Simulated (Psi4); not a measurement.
BNH₄: single-point calculation

System: BNH₄, SMILES BN.
Method: MP2-F12/cc-pVDZ-F12, RHF (Psi4 1.11).

The geometry was optimised with B97-3c/def2-mTZVP.

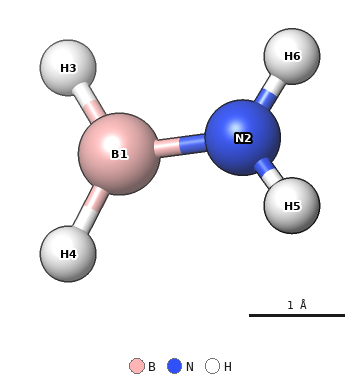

The structure as given in the input (ball-and-stick view, seen at a tilt; atoms are numbered from 1 in the order of the input). Bond lengths as drawn: B–H 1.19 Å, B–N 1.39 Å and H–N 1.01 Å.

Input (bh4n.py):
```python
import psi4

psi4.set_memory('1600 MB')
psi4.set_num_threads(1)
psi4.core.set_output_file('run.log', False)

with open('bh4n.xyz') as f:
    atoms = ''.join(f.readlines()[2:])
molecule = psi4.geometry('0 1\n' + atoms + 'symmetry c1')

psi4.set_options({
    'basis': 'cc-pVDZ-F12',
    'reference': 'rhf',
    'freeze_core': True,
})

E, wfn = psi4.energy("mp2-f12", return_wfn=True)
print('E =', round(E, 9))
```

File bh4n.xyz:
```
6
BH4N
B     -0.077583    -0.723260    -0.018873
N      0.163930     0.644595     0.025458
H      0.331603    -1.410814     0.867712
H     -0.687608    -1.171920    -0.942442
H     -0.147705     1.286347    -0.682464
H      0.668976     1.095488     0.768225
```

Launched with:
```bash
python bh4n.py
```

Log:
```
SCF Algorithm Type (re)set to DF.

   => Loading Basis Set <=

    Name: CC-PVDZ-F12
    Role: ORBITAL
    Keyword: BASIS

         ---------------------------------------------------------
                                   SCF
                              RHF Reference
                        1 Threads,   1525 MiB Core
         ---------------------------------------------------------

  ==> Geometry <==

    Molecular point group: c1
    Full point group: C1

    Geometry (in Angstrom), charge = 0, multiplicity = 1:

       Center              X                  Y                   Z               Mass
    ------------   -----------------  -----------------  -----------------  -----------------
         B           -0.132946102184    -0.752913620584    -0.024376054663    11.009305360000
         N            0.108566897816     0.614941379416     0.019954945337    14.003074004430
         H            0.276239897816    -1.440467620584     0.862208945337     1.007825032230
         H           -0.742971102184    -1.201573620584    -0.947945054663     1.007825032230
         H           -0.203068102184     1.256693379416    -0.687967054663     1.007825032230
         H            0.613612897816     1.065834379416     0.762721945337     1.007825032230

  Running in c1 symmetry.

  Rotational constants: A =      4.65899  B =      0.91893  C =      0.76754 [cm^-1]
  Rotational constants: A = 139673.05814  B =  27548.74828  C =  23010.26447 [MHz]
  Nuclear repulsion =   32.277717394702208

  Charge       = 0
  Multiplicity = 1
  Electrons    = 16
  Nalpha       = 8
  Nbeta        = 8

  ==> Algorithm <==

  SCF Algorithm Type is DF.
  DIIS enabled.
  MOM disabled.
  Fractional occupation disabled.
  Guess Type is SAD.
  Energy threshold   = 1.00e-08
  Density threshold  = 1.00e-08
  Integral threshold = 1.00e-12

  ==> Primary Basis <==

  Basis Set: CC-PVDZ-F12
    Blend: CC-PVDZ-F12
    Number of shells: 44
    Number of basis functions: 96
    Number of Cartesian functions: 100
    Spherical Harmonics?: true
    Max angular momentum: 2

   => Loading Basis Set <=

    Name: (CC-PVDZ-F12 AUX)
    Role: RIFIT
    Keyword: DF_BASIS_F12

  ==> Integral Setup <==

  DFHelper Memory: AOs need 0.039 GiB; user supplied 1.118 GiB.
  SCF_SUBTYPE=INCORE selected. In-core MEM_DF algorithm will be used.
  Using in-core AOs.

  ==> MemDFJK: Density-Fitted J/K Matrices <==

    J tasked:                   Yes
    K tasked:                   Yes
    wK tasked:                   No
    Memory [MiB]:              1144
    Algorithm:                 Core
    Schwarz Cutoff:           1E-12
    Mask sparsity (%):       0.0000
    Fitting Condition:        1E-10

   => Auxiliary Basis Set <=

  Basis Set: (CC-PVDZ-F12 AUX)
    Blend: DEF2-QZVPP-RI
    Number of shells: 130
    Number of basis functions: 506
    Number of Cartesian functions: 666
    Spherical Harmonics?: true
    Max angular momentum: 5

  Minimum eigenvalue in the overlap matrix is 8.5145873746E-04.
  Reciprocal condition number of the overlap matrix is 1.0791812619E-04.
    Using symmetric orthogonalization.

  ==> Pre-Iterations <==

  SCF Guess: Superposition of Atomic Densities via on-the-fly atomic UHF (no occupation information).

   -------------------------
    Irrep   Nso     Nmo
   -------------------------
     A         96      96
   -------------------------
    Total      96      96
   -------------------------

  ==> Iterations <==

                           Total Energy        Delta E     RMS |[F,P]|

   @DF-RHF iter SAD:   -80.68177452802720   -8.06818e+01   0.00000e+00
   @DF-RHF iter   1:   -81.43636735120694   -7.54593e-01   4.57650e-03 DIIS/ADIIS
   @DF-RHF iter   2:   -81.50244860435498   -6.60813e-02   2.47404e-03 DIIS/ADIIS
   @DF-RHF iter   3:   -81.52453538151615   -2.20868e-02   3.25071e-04 DIIS/ADIIS
   @DF-RHF iter   4:   -81.52521918692560   -6.83805e-04   8.12019e-05 DIIS
   @DF-RHF iter   5:   -81.52526240093945   -4.32140e-05   1.27993e-05 DIIS
   @DF-RHF iter   6:   -81.52526430642645   -1.90549e-06   2.86307e-06 DIIS
   @DF-RHF iter   7:   -81.52526441375393   -1.07327e-07   6.92794e-07 DIIS
   @DF-RHF iter   8:   -81.52526442132952   -7.57559e-09   1.70760e-07 DIIS
   @DF-RHF iter   9:   -81.52526442169493   -3.65404e-10   2.44264e-08 DIIS
   @DF-RHF iter  10:   -81.52526442170294   -8.01492e-12   3.60883e-09 DIIS
  Energy and wave function converged.

  ==> Post-Iterations <==

    Orbital Energies [Eh]
    ---------------------

    Doubly Occupied:

       1A    -15.557414     2A     -7.584247     3A     -1.162131
       4A     -0.719040     5A     -0.684551     6A     -0.555176
       7A     -0.464669     8A     -0.438369

    Virtual:

       9A      0.041897    10A      0.050558    11A      0.052988
      12A      0.059909    13A      0.128914    14A      0.135387
      15A      0.140999    16A      0.179640    17A      0.201455
      18A      0.229055    19A      0.281647    20A      0.286397
      21A      0.304522    22A      0.328773    23A      0.369190
      24A      0.418108    25A      0.491372    26A      0.547074
      27A      0.554168    28A      0.568219    29A      0.609904
      30A      0.672598    31A      0.677894    32A      0.715777
      33A      0.719247    34A      0.790171    35A      0.813133
      36A      0.823145    37A      0.850644    38A      0.861147
      39A      0.921527    40A      0.957087    41A      0.991636
      42A      1.005557    43A      1.043813    44A      1.076753
      45A      1.214846    46A      1.232233    47A      1.316775
      48A      1.377374    49A      1.418648    50A      1.484543
      51A      1.536754    52A      1.571016    53A      1.571934
      54A      1.588571    55A      1.599902    56A      1.723020
      57A      1.764425    58A      1.924774    59A      2.129516
      60A      2.509178    61A      2.552906    62A      2.668205
      63A      2.751287    64A      2.815225    65A      2.991958
      66A      3.032326    67A      3.047263    68A      3.091535
      69A      3.181889    70A      3.209017    71A      3.237372
      72A      3.272052    73A      3.306209    74A      3.384607
      75A      3.404996    76A      3.443112    77A      3.600009
      78A      3.621543    79A      3.748452    80A      3.899386
      81A      3.991015    82A      4.368944    83A      4.395941
      84A      4.405982    85A      4.427840    86A      4.604857
      87A      4.843276    88A      5.250676    89A      6.024687
      90A      6.522674    91A      6.787669    92A      7.484741
      93A      8.631814    94A     13.145763    95A     13.672466
      96A     13.888444

    Final Occupation by Irrep:
              A
    DOCC [     8 ]
    NA   [     8 ]
    NB   [     8 ]

  @DF-RHF Final Energy:   -81.52526442170294

   => Energetics <=

    Nuclear Repulsion Energy =             32.2777173947022078
    One-Electron Energy =                -173.2747688891126074
    Two-Electron Energy =                  59.4717870727074711
    Total Energy =                        -81.5252644217029427

Computation Completed

Properties will be evaluated at   0.000000,   0.000000,   0.000000 [a0]

Properties computed using the SCF density matrix

 Multipole Moments:

 ------------------------------------------------------------------------------------
     Multipole            Electronic (a.u.)      Nuclear  (a.u.)        Total (a.u.)
 ------------------------------------------------------------------------------------

 L = 1.  Multiply by 2.5417464519 to convert [e a0] to [Debye]
 Dipole X            :          0.0407303            0.0737964            0.1145267
 Dipole Y            :          0.2296143            0.4166999            0.6463142
 Dipole Z            :          0.0078750            0.0128938            0.0207689
 Magnitude           :                                                    0.6567113

 ------------------------------------------------------------------------------------

	total time  =          0 seconds =       0.00 minutes

  //>>>>>>>>>>>>>>>>>>>>>>>>>>>>>>>>>>>//
  //               DFMP2               //
  //<<<<<<<<<<<<<<<<<<<<<<<<<<<<<<<<<<<//

   => Loading Basis Set <=

    Name: (CC-PVDZ-F12 AUX)
    Role: RIFIT
    Keyword: DF_BASIS_F12

	 --------------------------------------------------------
	                          DF-MP2
	      2nd-Order Density-Fitted Moller-Plesset Theory
	              RMP2 Wavefunction,   1 Threads

	 --------------------------------------------------------

   => Auxiliary Basis Set <=

  Basis Set: (CC-PVDZ-F12 AUX)
    Blend: DEF2-QZVPP-RI
    Number of shells: 130
    Number of basis functions: 506
    Number of Cartesian functions: 666
    Spherical Harmonics?: true
    Max angular momentum: 5

	 --------------------------------------------------------
	                 NBF =    96, NAUX =   506
	 --------------------------------------------------------
	   CLASS    FOCC     OCC    AOCC    AVIR     VIR    FVIR
	   PAIRS       2       8       6      88      88       0
	 --------------------------------------------------------

	-----------------------------------------------------------
	 ==================> DF-MP2 Energies <====================
	-----------------------------------------------------------
	 Reference Energy          =     -81.5252644217029427 [Eh]
	 Singles Energy            =      -0.0000000000000000 [Eh]
	 Same-Spin Energy          =      -0.0659152253796419 [Eh]
	 Opposite-Spin Energy      =      -0.2382683332701756 [Eh]
	 Correlation Energy        =      -0.3041835586498175 [Eh]
	 Total Energy              =     -81.8294479803527537 [Eh]
	-----------------------------------------------------------
	 ================> DF-SCS-MP2 Energies <==================
	-----------------------------------------------------------
	 SCS Same-Spin Scale       =       0.3333333333333333 [-]
	 SCS Opposite-Spin Scale   =       1.2000000000000000 [-]
	 SCS Same-Spin Energy      =      -0.0219717417932140 [Eh]
	 SCS Opposite-Spin Energy  =      -0.2859219999242107 [Eh]
	 SCS Correlation Energy    =      -0.3078937417174247 [Eh]
	 SCS Total Energy          =     -81.8331581634203644 [Eh]
	-----------------------------------------------------------

	total time  =          1 seconds =       0.02 minutes

  //>>>>>>>>>>>>>>>>>>>>>>>>>>>>>>>>>>>//
  //              MP2-F12              //
  //<<<<<<<<<<<<<<<<<<<<<<<<<<<<<<<<<<<//

 -----------------------------------------------------------
                      DF-MP2-F12/3C(FIX)
             Density-Fitted Explicitly Correlated
               2nd Order Moeller-Plesset Theory
                RMP2 Wavefunction,  1 Threads

 -----------------------------------------------------------

 Using DF INCORE algorithm

 ===> Forming the OBS and CABS <===

  Orbital Basis Set (OBS)
  Basis Set: CC-PVDZ-F12
    Blend: CC-PVDZ-F12
    Number of shells: 44
    Number of basis functions: 96
    Number of Cartesian functions: 100
    Spherical Harmonics?: true
    Max angular momentum: 2

  Complementary Auxiliary Basis Set (CABS)
    Orthogonalizing basis for space RIBS.
    0 linear dependencies will be 'removed'.
    Projecting out 'ALL' from 'RIBS' to obtain space 'CABS'
    0 linear dependencies will be 'removed'.
        Orbital space before projecting out:    (n = 1): 316
        Orbital space after projecting out:     (n = 1): 220

  Basis Set: CABS
    Blend: CC-PVDZ-F12 + CC-PVDZ-F12-OPTRI
    Number of shells: 108
    Number of basis functions: 316
    Number of Cartesian functions: 366
    Spherical Harmonics?: true
    Max angular momentum: 4

  Auxiliary Basis Set
  Basis Set: (CC-PVDZ-F12 AUX)
    Blend: DEF2-QZVPP-RI
    Number of shells: 130
    Number of basis functions: 506
    Number of Cartesian functions: 666
    Spherical Harmonics?: true
    Max angular momentum: 5

  Frozen Core Orbitals:   2

  ----------------------------------------
      NOCC   NOBS   NCABS    NRI   NAUX
  ----------------------------------------
         8     96     220    316    506
  ----------------------------------------

 ===> Forming the Integrals <===
 No screening will be used to compute integrals
   Fock Matrix
   One-Electron Integrals
     Forming J
     Forming K

 ===> Forming the F12 Intermediate Tensors <===
   [J_AB]^(-1)
   V Intermediate
   X Intermediate
   C Intermediate
   B Intermediate

 ===> Computing F12/3C(FIX) Energy Correction <===

  i   j  |     E_F12(Singlet)     E_F12(Triplet)            E_F12
 ----------------------------------------------------------------------
  3   3  |    -0.002047517594     0.000000000000      -0.002047517594
  3   4  |    -0.003891478558    -0.000442893938      -0.004334372496
  3   5  |    -0.004861653501    -0.000592936902      -0.005454590403
  3   6  |    -0.002036556725    -0.000288359075      -0.002324915800
  3   7  |    -0.000563947968    -0.000181408280      -0.000745356249
  3   8  |    -0.004821245859    -0.001082841538      -0.005904087396
  4   4  |    -0.002012903836     0.000000000000      -0.002012903836
  4   5  |    -0.002083124082    -0.000851844432      -0.002934968513
  4   6  |    -0.003089122171    -0.000215740356      -0.003304862527
  4   7  |    -0.002026892284    -0.000298171359      -0.002325063643
  4   8  |    -0.002192996172    -0.001166165525      -0.003359161698
  5   5  |    -0.003042591746     0.000000000000      -0.003042591746
  5   6  |    -0.000972381234    -0.000503676964      -0.001476058198
  5   7  |    -0.000992777071    -0.000121300688      -0.001114077759
  5   8  |    -0.002344972176    -0.001447556608      -0.003792528784
  6   6  |    -0.002248236795     0.000000000000      -0.002248236795
  6   7  |    -0.003440583205    -0.000436967067      -0.003877550272
  6   8  |    -0.001237243125    -0.000711307930      -0.001948551055
  7   7  |    -0.002578198288     0.000000000000      -0.002578198288
  7   8  |    -0.000452231384    -0.000367675828      -0.000819907212
  8   8  |    -0.003854587991     0.000000000000      -0.003854587991

 ===> DF-MP2-F12/3C(FIX) Energies <===

     RHF Reference Energy:              -81.525264421703
     CABS Singles Correction:            -0.004218932365
     CABS-corrected Reference Energy:   -81.529483354068
     MP2 Correlation Energy:             -0.304183558650
     F12/3C(FIX) Correction Energy:      -0.059500088252
     MP2-F12/3C(FIX) Correlation Energy: -0.363683646902
  Total DF-MP2-F12/3C(FIX) Energy:      -81.893167000970

	total time  =         14 seconds =       0.23 minutes
```

Standard output:
```
E = -81.893167001
```

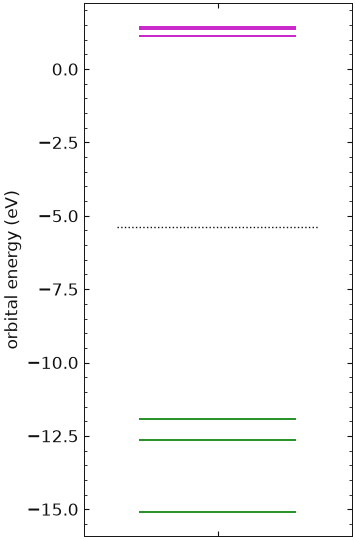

Orbital energies near the frontier (SCF reference); the dotted line parts filled from empty levels, and levels within 0.02 eV of each other stand side by side. Highest filled −11.93 eV, lowest empty 1.14 eV, 13.07 eV apart.

Results in brief:

- outcome: converged
- total energy: −81.893167 hartree
- SCF energy: −81.525264 hartree
- MP2 energy: −81.829448 hartree
- correlation energy: −0.363684 hartree
- basis functions: 96
- HOMO of the SCF reference: −11.93 eV
- LUMO of the SCF reference: 1.14 eV
- hardware: 1 thread of AMD EPYC (Zen 5), 176 GiB of memory available, shared host
- wall time: 16 s
- peak memory: 1.9 GiB
